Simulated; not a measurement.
# Formation energy of Nb_C in C

Nb on a C site (Nb_C) in C (Fd3̄m), in a supercell of 128 atoms. The energies are PBEsol results of an electronic-structure code. Formation energies are given with chemical potentials of the pure elements. The solid line is the lowest formation energy, dotted lines continue each charge state, and the slope is the charge.

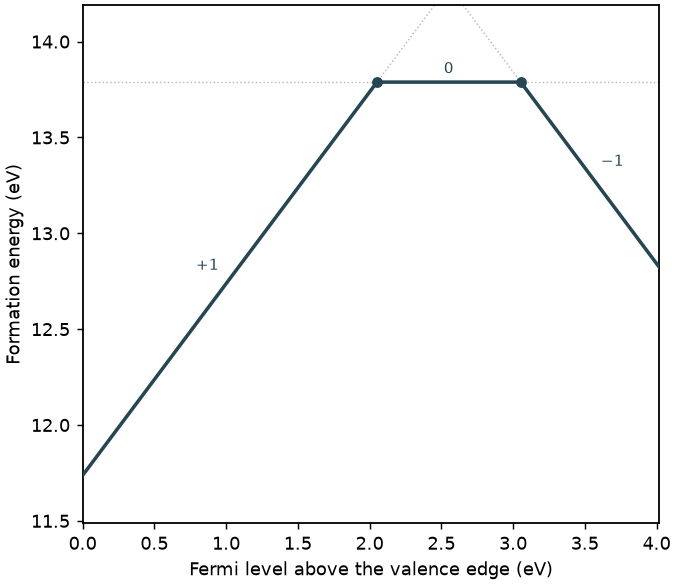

**Which charge state is the lowest with the Fermi level 3.2 eV above the valence edge, and what does the defect cost there?** −1, at 13.64 eV.

**Where is the level ε(+1/0)?** 2.05 eV above the valence edge, which is 1.97 eV below the conduction edge.

Charge states from +1 to −1 were run. Charged states carry corrections for the periodic images and the potential's zero, of up to 0.73 eV. PBEsol gives a gap of 4.02 eV, probably less than the measured one, and it can misplace deep levels by an eV or more. The chemical potential of Nb is that of the pure element; where a compound with the host's elements holds it more firmly, the true limit is lower, which raises all these energies alike and leaves the levels alone.

Unless a measurement is named, the values are calculated.

Measured cost of this study's runs, whether or not they are used above, all on 4 threads of Intel Xeon 6975P-C (Granite Rapids), shared host:

| run | level | formula | atoms | charge | k-mesh | cutoff | runs | wall time |
| --- | --- | --- | --- | --- | --- | --- | --- | --- |
| relaxation of atoms | PBEsol | NbC127 | 128 | -1 | 1×1×1 | 420 eV | 1 | 82 s |
| relaxation of atoms | PBEsol, spin-polarised | NbC127 | 128 | -1 | 1×1×1 | 420 eV | 1 | 2.2 min |
| relaxation of atoms | PBEsol, spin-polarised | NbC127 | 128 | 0 | 1×1×1 | 420 eV | 1 | 2.8 min |
| relaxation of atoms | PBEsol | NbC127 | 128 | +1 | 1×1×1 | 420 eV | 1 | 76 s |
| relaxation of atoms | PBEsol, spin-polarised | NbC127 | 128 | +1 | 1×1×1 | 420 eV | 1 | 8.5 min |
| relaxation of atoms and bands | PBEsol | C | 2 | 0 | 4×4×4 | 420 eV | 1 | 0.74 s |
| SCF, from a saved state | PBEsol | NbC127 | 128 | -1 | 2×2×2 | 420 eV | 1 | 81 s |
| SCF, from a saved state | PBEsol, spin-polarised | NbC127 | 128 | 0 | 2×2×2 | 420 eV | 4 | 72 s to 2.4 min each |
| SCF and fields at the nuclei, from a saved state | PBEsol, spin-polarised | NbC127 | 128 | -1 | 2×2×2 | 420 eV | 1 | 2.7 min |
| SCF and fields at the nuclei, from a saved state | PBEsol, spin-polarised | NbC127 | 128 | 0 | 2×2×2 | 420 eV | 1 | 2.9 min |
| SCF, from a saved state | PBEsol | NbC127 | 128 | +1 | 2×2×2 | 420 eV | 1 | 39 s |
| SCF and fields at the nuclei, from a saved state | PBEsol, spin-polarised | NbC127 | 128 | +1 | 2×2×2 | 420 eV | 1 | 2.9 min |
| SCF and bands | PBEsol | C | 2 | 0 | 8×8×8 | 420 eV | 1 | 0.66 s |
| place-levels (post-processing) | PBEsol | NbC127 | 128 | 0 | – | – | 1 | 0.85 s |

Each time is that of one step. Some steps read the files of earlier runs, which need not all be listed here.
